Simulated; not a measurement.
```sh
dft run in.yaml --threads 2 --pin off --events-out ev --progress --plain --max-ram 4352MiB
```

```yaml
crystal:
  periodic: [false, false, false]
  atoms:
    - {symbol: B, position_ang: [-1.921634, 0.913494, 1.545737]}
    - {symbol: Si, position_ang: [1.241830, -0.801667, -1.464841]}
    - {symbol: Si, position_ang: [0.442778, -0.797197, 0.730909]}
    - {symbol: C, position_ang: [-0.864536, 0.126138, 1.247713]}
    - {symbol: H, position_ang: [-2.839861, 1.593599, 1.816988]}
    - {symbol: H, position_ang: [0.408881, 0.102086, -2.293386]}
    - {symbol: H, position_ang: [2.659279, -0.348415, -1.470675]}
    - {symbol: H, position_ang: [1.192542, -2.188521, -2.002048]}
    - {symbol: H, position_ang: [1.195289, -1.690937, 1.655021]}
basis:
  gaussian: {orbitals: def2-TZVPP}
hamiltonian: {xc: r2scan, dispersion: d4}
```

Work out the structure from the coordinates.

Formula CH5BSi2. Coordination: 1 B linear; 1 Si tetrahedral; 1 Si trigonal planar; 1 C linear.

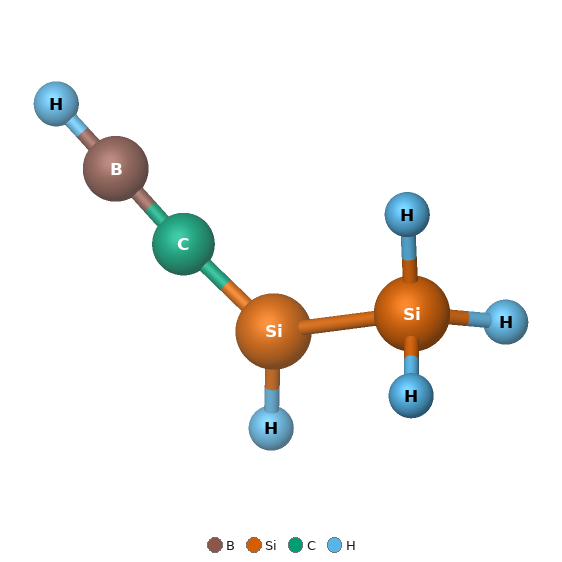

Time and hardware: the r2SCAN-D4/def2-TZVPP run behind this (9 atoms in its input) took 5.5 s of wall time on 2 threads of Arm Neoverse V2. The host was shared, and the program was a development build.
